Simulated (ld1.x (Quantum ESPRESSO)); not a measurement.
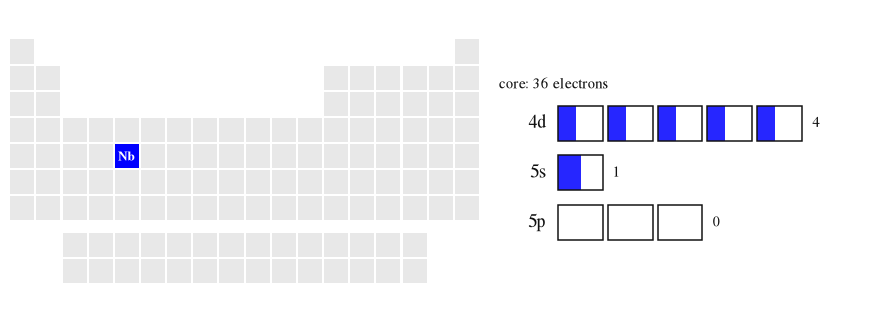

Fig. 1: Left, the place of niobium in the periodic table; right, the valence shells of the reference configuration: a box for each of the 2l + 1 orbitals, shaded by the share of the shell that is filled, with the electron count at the right.

Run report: Nb, pseudopotential generation (part 1 of 2)

System: niobium (Nb, Z = 41), core [Kr], reference valence 4d4 5s1 5p0, valence charge 5.
Method: TM potential, PBEsol, fully relativistic, made with ld1.x (Quantum ESPRESSO) 7.5.

### Input file
```
 &input
   title='Nb', zed=41., rel=2, dft='PBESOL', iswitch=3,
   config='[Kr] 4d4 5s1 5p0', rel_dist='average',
   nld=5, rlderiv=3.85, eminld=-2.0, emaxld=5.0, deld=0.02
 /
 &inputp
   pseudotype=2, tm=.true., lloc=2,
   nlcc=.true., new_core_ps=.true., rcore=1.90,
   file_pseudopw='Nb.UPF', file_wfcaegen='ae.wfc', file_wfcncgen='nc.wfc', file_beta='beta', file_chi='chi'
 /
3
5S  1  0   1.00   0.00  3.10  3.10  0.0
5P  2  1   0.00   0.00  3.55  3.55  0.0
4D  3  2   4.00   0.00  2.15  2.15  0.0
 &test
   configts(1)='4d4 5s1 5p0'
 /
```

### Input of the test run
```
 &input
   title='Nb', zed=41., rel=2, dft='PBESOL', iswitch=2,
   config='[Kr] 4d4 5s1 5p0', rel_dist='average'
 /
 &test
   file_pseudo='Nb.UPF', nconf=8,
   configts(1)='4d4 5s1 5p0',
   configts(2)='4d4 5s0 5p0',
   configts(3)='4d3 5s0 5p0',
   configts(4)='4d2 5s0 5p0',
   configts(5)='4d4 5s0 5p1',
   configts(6)='4d4.5 5s0.5 5p0',
   configts(7)='4d4 5s0.5 5p0',
   configts(8)='4d5 5s0 5p0'
 /
```

Hardware: 1 CPU thread, shared host.

Command:
```bash
ld1.x < Nb.in > Nb.out
```

### The program's output
```
     Program LD1 v.7.5
     --------------------------- All-electron run ----------------------------

     Nb
     dirac relativistic calculation

     atomic number is 41.00
     dft =PBESOL   lsd =0 sic =0 latt =0  beta=0.20 tr2=1.0E-14
     Exchange-correlation= PBESOL
                           (   1   4  10   8   0   0   0)
     mesh =1227 r(mesh) = 100.62774 a.u. xmin = -7.00 dx = 0.01250
     1 Ry =  13.60569312 eV, c = 137.03599908

     n l j   nl                  e(Ry)          e(Ha)          e(eV)
     Spin orbit split results
     1 0 0.5 1S 1( 2.00)     -1380.8806      -690.4403    -18787.8381
     2 0 0.5 2S 1( 2.00)      -193.1254       -96.5627     -2627.6053
     2 1 0.5 2P 1( 2.00)      -177.2660       -88.6330     -2411.8269
     2 1 1.5 2P 1( 4.00)      -170.2333       -85.1167     -2316.1424
     3 0 0.5 3S 1( 2.00)       -32.2045       -16.1022      -438.1639
     3 1 0.5 3P 1( 2.00)       -26.2347       -13.1173      -356.9407
     3 1 1.5 3P 1( 4.00)       -25.0950       -12.5475      -341.4354
     4 0 0.5 4S 1( 2.00)        -4.2867        -2.1433       -58.3233
     4 1 0.5 4P 1( 2.00)        -2.6399        -1.3200       -35.9178
     4 1 1.5 4P 1( 4.00)        -2.4850        -1.2425       -33.8099
     3 2 1.5 3D 1( 4.00)       -14.5443        -7.2722      -197.8859
     3 2 2.5 3D 1( 6.00)       -14.3321        -7.1661      -194.9984
     4 2 1.5 4D 1( 1.60)        -0.2315        -0.1158        -3.1501
     4 2 2.5 4D 1( 2.40)        -0.2201        -0.1101        -2.9951
     5 0 0.5 5S 1( 1.00)        -0.2949        -0.1475        -4.0129
     5 1 0.5 5P 1( 0.00)        -0.0844        -0.0422        -1.1478
     5 1 1.5 5P 1( 0.00)        -0.0777        -0.0388        -1.0569
     Averaged results
     1 0     1S 1( 2.00)     -1380.8806      -690.4403    -18787.8381
     2 0     2S 1( 2.00)      -193.1254       -96.5627     -2627.6053
     2 1     2P 1( 6.00)      -172.5776       -86.2888     -2348.0372
     3 0     3S 1( 2.00)       -32.2045       -16.1022      -438.1639
     3 1     3P 1( 6.00)       -25.4749       -12.7375      -346.6039
     4 0     4S 1( 2.00)        -4.2867        -2.1433       -58.3233
     4 1     4P 1( 6.00)        -2.5366        -1.2683       -34.5125
     3 2     3D 1(10.00)       -14.4170        -7.2085      -196.1534
     4 2     4D 1( 4.00)        -0.2247        -0.1123        -3.0571
     5 0     5S 1( 1.00)        -0.2949        -0.1475        -4.0129
     5 1     5P 1( 0.00)        -0.0799        -0.0400        -1.0872

     final scf error:  4.8E-15 reached in  33 iterations

     Etot =   -7635.993726 Ry,   -3817.996863 Ha, -103892.987321 eV

     Ekin =    7903.767636 Ry,    3951.883818 Ha,  107536.236969 eV
     Encl =  -18445.576984 Ry,   -9222.788492 Ha, -250964.859923 eV
     Eh   =    3139.271141 Ry,    1569.635571 Ha,   42711.959780 eV
     Exc  =    -233.455519 Ry,    -116.727759 Ha,   -3176.324147 eV

     normalization and overlap integrals

     s(1S/1S) =  1.000000  <r> =   0.0361  <r2> =    0.0018  r(max) =   0.0235
     s(2S/2S) =  1.000000  <r> =   0.1578  <r2> =    0.0294  r(max) =   0.1335
     s(2P/2P) =  1.000000  <r> =   0.1346  <r2> =    0.0223  r(max) =   0.1040
     s(2P/2P) =  1.000000  <r> =   0.1391  <r2> =    0.0236  r(max) =   0.1080
     s(3S/3S) =  1.000000  <r> =   0.4434  <r2> =    0.2254  r(max) =   0.3961
     s(3P/3P) =  1.000000  <r> =   0.4388  <r2> =    0.2245  r(max) =   0.3815
     s(3P/3P) =  1.000000  <r> =   0.4494  <r2> =    0.2352  r(max) =   0.3912
     s(4S/4S) =  1.000000  <r> =   1.1590  <r2> =    1.5249  r(max) =   1.0371
     s(4P/4P) =  1.000000  <r> =   1.2820  <r2> =    1.8893  r(max) =   1.1040
     s(4P/4P) =  1.000000  <r> =   1.3139  <r2> =    1.9854  r(max) =   1.1319
     s(3D/3D) =  1.000000  <r> =   0.4311  <r2> =    0.2243  r(max) =   0.3325
     s(3D/3D) =  1.000000  <r> =   0.4346  <r2> =    0.2278  r(max) =   0.3367
     s(4D/4D) =  1.000000  <r> =   2.1939  <r2> =    6.1338  r(max) =   1.4902
     s(4D/4D) =  1.000000  <r> =   2.2288  <r2> =    6.3445  r(max) =   1.5090
     s(5S/5S) =  1.000000  <r> =   3.7024  <r2> =   15.7553  r(max) =   3.0769
     s(5P/5P) =  1.000000  <r> =   5.2862  <r2> =   33.0180  r(max) =   4.1018
     s(5P/5P) =  1.000000  <r> =   5.4516  <r2> =   35.1327  r(max) =   4.2056

     ------------------------ End of All-electron run ------------------------

     --------------------- Generating NC pseudopotential ---------------------

      Generating local pot.: lloc=2, j= 1.50, matching radius rcloc =   2.1500

      Generating local pot.: lloc=2, j= 2.50, matching radius rcloc =   2.1500

      Computing core charge for nlcc:

       r > 1.91 : true rho core
      Core charge pseudized with two Bessel functions
      Integrated core pseudo-charge :   9.59

     Fully relativistic calculation: |psi|^2

     Wfc 5S LC norm =  0.99997265 SC norm =  0.00002620 missing  0.00000116

     Wfc 5P LC norm =  0.99998707 SC norm =  0.00001284 missing  0.00000008

     Wfc 5P LC norm =  0.99998784 SC norm =  0.00001017 missing  0.00000198

      Wfc   5S  rcut= 3.116  Using Troullier-Martins method

      Wfc   5P  rcut= 3.530  Using Troullier-Martins method

      Wfc   5P  rcut= 3.530  Using Troullier-Martins method

     ------------------- End of pseudopotential generation -------------------

     --------------------------- All-electron run ----------------------------

     Nb
     dirac relativistic calculation

     atomic number is 41.00
     dft =PBESOL   lsd =0 sic =0 latt =0  beta=0.20 tr2=1.0E-14
     Exchange-correlation= PBESOL
                           (   1   4  10   8   0   0   0)
     mesh =1227 r(mesh) = 100.62774 a.u. xmin = -7.00 dx = 0.01250
     1 Ry =  13.60569312 eV, c = 137.03599908

     n l j   nl                  e(Ry)          e(Ha)          e(eV)
     Spin orbit split results
     1 0 0.5 1S 1( 2.00)     -1380.8806      -690.4403    -18787.8381
     2 0 0.5 2S 1( 2.00)      -193.1254       -96.5627     -2627.6053
     2 1 0.5 2P 1( 2.00)      -177.2660       -88.6330     -2411.8269
     2 1 1.5 2P 1( 4.00)      -170.2333       -85.1167     -2316.1424
     3 0 0.5 3S 1( 2.00)       -32.2045       -16.1022      -438.1639
     3 1 0.5 3P 1( 2.00)       -26.2347       -13.1173      -356.9407
     3 1 1.5 3P 1( 4.00)       -25.0950       -12.5475      -341.4354
     4 0 0.5 4S 1( 2.00)        -4.2867        -2.1433       -58.3233
     4 1 0.5 4P 1( 2.00)        -2.6399        -1.3200       -35.9178
     4 1 1.5 4P 1( 4.00)        -2.4850        -1.2425       -33.8099
     3 2 1.5 3D 1( 4.00)       -14.5443        -7.2722      -197.8859
     3 2 2.5 3D 1( 6.00)       -14.3321        -7.1661      -194.9984
     4 2 1.5 4D 1( 1.60)        -0.2315        -0.1158        -3.1501
     4 2 2.5 4D 1( 2.40)        -0.2201        -0.1101        -2.9951
     5 0 0.5 5S 1( 1.00)        -0.2949        -0.1475        -4.0129
     5 1 0.5 5P 1( 0.00)        -0.0844        -0.0422        -1.1478
     5 1 1.5 5P 1( 0.00)        -0.0777        -0.0388        -1.0569
     Averaged results
     1 0     1S 1( 2.00)     -1380.8806      -690.4403    -18787.8381
     2 0     2S 1( 2.00)      -193.1254       -96.5627     -2627.6053
     2 1     2P 1( 6.00)      -172.5776       -86.2888     -2348.0372
     3 0     3S 1( 2.00)       -32.2045       -16.1022      -438.1639
     3 1     3P 1( 6.00)       -25.4749       -12.7375      -346.6039
     4 0     4S 1( 2.00)        -4.2867        -2.1433       -58.3233
     4 1     4P 1( 6.00)        -2.5366        -1.2683       -34.5125
     3 2     3D 1(10.00)       -14.4170        -7.2085      -196.1534
     4 2     4D 1( 4.00)        -0.2247        -0.1123        -3.0571
     5 0     5S 1( 1.00)        -0.2949        -0.1475        -4.0129
     5 1     5P 1( 0.00)        -0.0799        -0.0400        -1.0872

     final scf error:  4.8E-15 reached in  33 iterations

     Etot =   -7635.993726 Ry,   -3817.996863 Ha, -103892.987321 eV

     Ekin =    7903.767636 Ry,    3951.883818 Ha,  107536.236969 eV
     Encl =  -18445.576984 Ry,   -9222.788492 Ha, -250964.859923 eV
     Eh   =    3139.271141 Ry,    1569.635571 Ha,   42711.959780 eV
     Exc  =    -233.455519 Ry,    -116.727759 Ha,   -3176.324147 eV

     normalization and overlap integrals

     s(1S/1S) =  1.000000  <r> =   0.0361  <r2> =    0.0018  r(max) =   0.0235
     s(2S/2S) =  1.000000  <r> =   0.1578  <r2> =    0.0294  r(max) =   0.1335
     s(2P/2P) =  1.000000  <r> =   0.1346  <r2> =    0.0223  r(max) =   0.1040
     s(2P/2P) =  1.000000  <r> =   0.1391  <r2> =    0.0236  r(max) =   0.1080
     s(3S/3S) =  1.000000  <r> =   0.4434  <r2> =    0.2254  r(max) =   0.3961
     s(3P/3P) =  1.000000  <r> =   0.4388  <r2> =    0.2245  r(max) =   0.3815
     s(3P/3P) =  1.000000  <r> =   0.4494  <r2> =    0.2352  r(max) =   0.3912
     s(4S/4S) =  1.000000  <r> =   1.1590  <r2> =    1.5249  r(max) =   1.0371
     s(4P/4P) =  1.000000  <r> =   1.2820  <r2> =    1.8893  r(max) =   1.1040
     s(4P/4P) =  1.000000  <r> =   1.3139  <r2> =    1.9854  r(max) =   1.1319
     s(3D/3D) =  1.000000  <r> =   0.4311  <r2> =    0.2243  r(max) =   0.3325
     s(3D/3D) =  1.000000  <r> =   0.4346  <r2> =    0.2278  r(max) =   0.3367
     s(4D/4D) =  1.000000  <r> =   2.1939  <r2> =    6.1338  r(max) =   1.4902
     s(4D/4D) =  1.000000  <r> =   2.2288  <r2> =    6.3445  r(max) =   1.5090
     s(5S/5S) =  1.000000  <r> =   3.7024  <r2> =   15.7553  r(max) =   3.0769
     s(5P/5P) =  1.000000  <r> =   5.2862  <r2> =   33.0180  r(max) =   4.1018
     s(5P/5P) =  1.000000  <r> =   5.4516  <r2> =   35.1327  r(max) =   4.2056

     ------------------------ End of All-electron run ------------------------

     Computing logarithmic derivative in   3.82936
     Computing logarithmic derivative in   3.82936
     Computing the partial wave expansion
     R is outside the sphere for l=    0 j= 0.50
     R is outside the sphere for l=    1 j= 0.50
     R is outside the sphere for l=    1 j= 1.50
       no projector for channel:   2
       no projector for channel:   2

     ---------------------- Testing the pseudopotential ----------------------

     Nb
     dirac relativistic calculation

     atomic number is 41.00   valence charge is  5.00
     dft =PBESOL   lsd =0 sic =0 latt =0  beta=0.20 tr2=1.0E-14
     mesh =1227 r(mesh) = 100.62774 xmin = -7.00 dx = 0.01250

     n l  j  nl             e AE (Ry)       e PS (Ry)    De AE-PS (Ry)
     3 2 1.5 4D   1( 1.60)       -0.23153       -0.22464       -0.00689  !
     3 2 2.5 4D   1( 2.40)       -0.22014       -0.22464        0.00450
     1 0 0.5 5S   1( 1.00)       -0.29494       -0.29494        0.00000
     2 1 0.5 5P   1( 0.00)       -0.08436       -0.08436       -0.00000
     2 1 1.5 5P   1( 0.00)       -0.07768       -0.07768        0.00000

     eps = 3.5E-15  iter = 13

     Etot =   -7635.993726 Ry,   -3817.996863 Ha, -103892.987321 eV
     Etotps =   -22.078591 Ry,     -11.039295 Ha,    -300.394533 eV

     Ekin =      12.007275 Ry,       6.003638 Ha,     163.367301 eV
     Encl =     -27.309010 Ry,     -13.654505 Ha,    -371.558013 eV
     Ehrt =       9.193111 Ry,       4.596555 Ha,     125.078645 eV
     Ecxc =     -16.280083 Ry,      -8.140041 Ha,    -221.501807 eV
     (Ecc =     -12.086779 Ry,      -6.043389 Ha,    -164.449003 eV)
     Epseu=       0.310116 Ry,       0.155058 Ha,       4.219341 eV

     ---------------------- End of pseudopotential test ----------------------
```

### Output of the test run (extracts)
```
     ---------------------- Testing the pseudopotential ----------------------

     Nb
     dirac relativistic calculation

     atomic number is 41.00   valence charge is  5.00
     dft =PBESOL   lsd =0 sic =0 latt =0  beta=0.20 tr2=1.0E-14
     mesh =1227 r(mesh) = 100.62774 xmin = -7.00 dx = 0.01250

     n l  j  nl             e AE (Ry)       e PS (Ry)    De AE-PS (Ry)
     3 2 1.5 4D   1( 1.60)       -0.23153       -0.22464       -0.00689  !
     3 2 2.5 4D   1( 2.40)       -0.22014       -0.22464        0.00450
     1 0 0.5 5S   1( 1.00)       -0.29494       -0.29494        0.00000
     2 1 0.5 5P   1( 0.00)       -0.08436       -0.08436       -0.00000
     2 1 1.5 5P   1( 0.00)       -0.07768       -0.07768        0.00000

     eps = 5.2E-15  iter = 13

     Etot =   -7635.993726 Ry,   -3817.996863 Ha, -103892.987321 eV
     Etotps =   -22.078591 Ry,     -11.039295 Ha,    -300.394532 eV

     Ekin =      12.007275 Ry,       6.003638 Ha,     163.367303 eV
     Encl =     -27.309010 Ry,     -13.654505 Ha,    -371.558013 eV
     Ehrt =       9.193111 Ry,       4.596555 Ha,     125.078644 eV
     Ecxc =     -16.280083 Ry,      -8.140041 Ha,    -221.501807 eV
     (Ecc =     -12.086779 Ry,      -6.043389 Ha,    -164.449003 eV)
     Epseu=       0.310116 Ry,       0.155058 Ha,       4.219341 eV

     ---------------------- End of pseudopotential test ----------------------

     ---------------------- Testing the pseudopotential ----------------------

     Nb
     dirac relativistic calculation

     atomic number is 41.00   valence charge is  5.00
     dft =PBESOL   lsd =0 sic =0 latt =0  beta=0.20 tr2=1.0E-14
     mesh =1227 r(mesh) = 100.62774 xmin = -7.00 dx = 0.01250

     n l  j  nl             e AE (Ry)       e PS (Ry)    De AE-PS (Ry)
     3 2 1.5 4D   1( 1.60)       -0.69132       -0.68214       -0.00918  !
     3 2 2.5 4D   1( 2.40)       -0.67900       -0.68214        0.00314
     1 0 0.5 5S   1( 0.00)       -0.69005       -0.69270        0.00265
     2 1 0.5 5P   1( 0.00)       -0.42410       -0.42410        0.00000
     2 1 1.5 5P   1( 0.00)       -0.41223       -0.42923        0.01700  !

     eps = 2.9E-16  iter = 10

     Etot =   -7635.504751 Ry,   -3817.752376 Ha, -103886.334484 eV
     Etotps =   -21.588474 Ry,     -10.794237 Ha,    -293.726148 eV
     dEtot_ae =       0.488974 Ry
     dEtot_ps =       0.490117 Ry,   Delta E=      -0.001143 Ry

     Ekin =      12.616280 Ry,       6.308140 Ha,     171.653240 eV
     Encl =     -25.213265 Ry,     -12.606632 Ha,    -343.043946 eV
     Ehrt =       7.063174 Ry,       3.531587 Ha,      96.099377 eV
     Ecxc =     -16.054663 Ry,      -8.027332 Ha,    -218.434819 eV
     (Ecc =     -12.086779 Ry,      -6.043389 Ha,    -164.449003 eV)

     ---------------------- End of pseudopotential test ----------------------

     ---------------------- Testing the pseudopotential ----------------------

     Nb
     dirac relativistic calculation

     atomic number is 41.00   valence charge is  5.00
     dft =PBESOL   lsd =0 sic =0 latt =0  beta=0.20 tr2=1.0E-14
     mesh =1227 r(mesh) = 100.62774 xmin = -7.00 dx = 0.01250

     n l  j  nl             e AE (Ry)       e PS (Ry)    De AE-PS (Ry)
     3 2 1.5 4D   1( 1.20)       -1.41102       -1.41444        0.00342
     3 2 2.5 4D   1( 1.80)       -1.39624       -1.41444        0.01819  !
     1 0 0.5 5S   1( 0.00)       -1.23563       -1.24067        0.00505  !
     2 1 0.5 5P   1( 0.00)       -0.89948       -0.89948        0.00000
     2 1 1.5 5P   1( 0.00)       -0.88046       -0.88046        0.00000

     eps = 5.7E-16  iter =  9

     Etot =   -7634.473764 Ry,   -3817.236882 Ha, -103872.307188 eV
     Etotps =   -20.554029 Ry,     -10.277015 Ha,    -279.651813 eV
     dEtot_ae =       1.519962 Ry
     dEtot_ps =       1.524562 Ry,   Delta E=      -0.004600 Ry

     Ekin =      10.988420 Ry,       5.494210 Ha,     149.505065 eV
     Encl =     -20.595573 Ry,     -10.297786 Ha,    -280.217041 eV
     Ehrt =       4.403205 Ry,       2.201603 Ha,      59.908660 eV
     Ecxc =     -15.350081 Ry,      -7.675041 Ha,    -208.848497 eV
     (Ecc =     -12.086779 Ry,      -6.043389 Ha,    -164.449003 eV)

     ---------------------- End of pseudopotential test ----------------------

     ---------------------- Testing the pseudopotential ----------------------

     Nb
     dirac relativistic calculation

     atomic number is 41.00   valence charge is  5.00
     dft =PBESOL   lsd =0 sic =0 latt =0  beta=0.20 tr2=1.0E-14
     mesh =1227 r(mesh) = 100.62774 xmin = -7.00 dx = 0.01250

     n l  j  nl             e AE (Ry)       e PS (Ry)    De AE-PS (Ry)
     3 2 1.5 4D   1( 0.80)       -2.25631       -2.29523        0.03892  !
     3 2 2.5 4D   1( 1.20)       -2.23900       -2.29523        0.05623  !
     1 0 0.5 5S   1( 0.00)       -1.86485       -1.86485        0.00000
     2 1 0.5 5P   1( 0.00)       -1.46338       -1.46338        0.00000
     2 1 1.5 5P   1( 0.00)       -1.43688       -1.43688        0.00000

     eps = 2.5E-15  iter = 10

     Etot =   -7632.658804 Ry,   -3816.329402 Ha, -103847.613397 eV
     Etotps =   -18.710205 Ry,      -9.355103 Ha,    -254.565312 eV
     dEtot_ae =       3.334922 Ry
     dEtot_ps =       3.368386 Ry,   Delta E=      -0.033464 Ry

     Ekin =       8.313475 Ry,       4.156738 Ha,     113.110593 eV
     Encl =     -14.722248 Ry,      -7.361124 Ha,    -200.306391 eV
     Ehrt =       2.119280 Ry,       1.059640 Ha,      28.834275 eV
     Ecxc =     -14.420713 Ry,      -7.210356 Ha,    -196.203789 eV
     (Ecc =     -12.086779 Ry,      -6.043389 Ha,    -164.449003 eV)

     ---------------------- End of pseudopotential test ----------------------

     ---------------------- Testing the pseudopotential ----------------------

     Nb
     dirac relativistic calculation

     atomic number is 41.00   valence charge is  5.00
     dft =PBESOL   lsd =0 sic =0 latt =0  beta=0.20 tr2=1.0E-14
     mesh =1227 r(mesh) = 100.62774 xmin = -7.00 dx = 0.01250

     n l  j  nl             e AE (Ry)       e PS (Ry)    De AE-PS (Ry)
     3 2 1.5 4D   1( 1.60)       -0.31506       -0.30812       -0.00694  !
     3 2 2.5 4D   1( 2.40)       -0.30322       -0.30812        0.00489
     1 0 0.5 5S   1( 0.00)       -0.35405       -0.35470        0.00066
     2 1 0.5 5P   1( 0.33)       -0.13445       -0.13460        0.00015
     2 1 1.5 5P   1( 0.67)       -0.12703       -0.12714        0.00011

     eps = 6.5E-15  iter = 16

     Etot =   -7635.773850 Ry,   -3817.886925 Ha, -103889.995755 eV
     Etotps =   -21.858470 Ry,     -10.929235 Ha,    -297.399628 eV
     dEtot_ae =       0.219876 Ry
     dEtot_ps =       0.220121 Ry,   Delta E=      -0.000245 Ry

     Ekin =      12.417742 Ry,       6.208871 Ha,     168.951986 eV
     Encl =     -26.944899 Ry,     -13.472449 Ha,    -366.604021 eV
     Ehrt =       8.771797 Ry,       4.385899 Ha,     119.346378 eV
     Ecxc =     -16.207280 Ry,      -8.103640 Ha,    -220.511280 eV
     (Ecc =     -12.086779 Ry,      -6.043389 Ha,    -164.449003 eV)
     Epseu=       0.104170 Ry,       0.052085 Ha,       1.417308 eV

     ---------------------- End of pseudopotential test ----------------------
```

(Continued in part 2.) Outcome of the run: generated, with a ghost state; no spin-orbit splitting in 4d.

Time and hardware: the calculation behind this took 1.9 s of wall time on one thread (processor not recorded).
